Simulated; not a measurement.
# Atoms in PtS₂

PtS₂ in the tetragonal space group P4₂/m, a = 5.449 Å and c = 3.800 Å. This is the relaxed structure, by PBE.

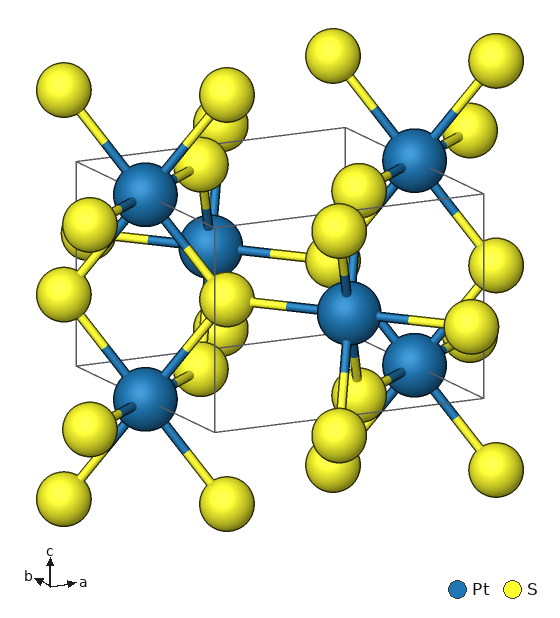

Thin lines mark the conventional cell. Atoms beyond the cell are drawn where they complete the neighbours of those inside.

## Questions

1. How many S atoms surround each Pt, and how far away?
2. And seen from S: to which atoms is it bound?
3. Which formula do these two numbers give?

## Answers

1. Six S, 2.41–2.42 Å away.
2. To three Pt.
3. Each Pt has 6 bonds to S and each S has 3 to Pt, so there are 6/3 = 2 S for each Pt: PtS₂.

This arrangement was built for the calculation; it isn't taken from a measured crystal.

Cost of the run (cell relaxation, PBE, PtS2, 6 atoms, k-mesh 6×6×8, cutoff 420 eV): 8.4 s of wall time on 8 threads of Arm Neoverse V2, shared host.
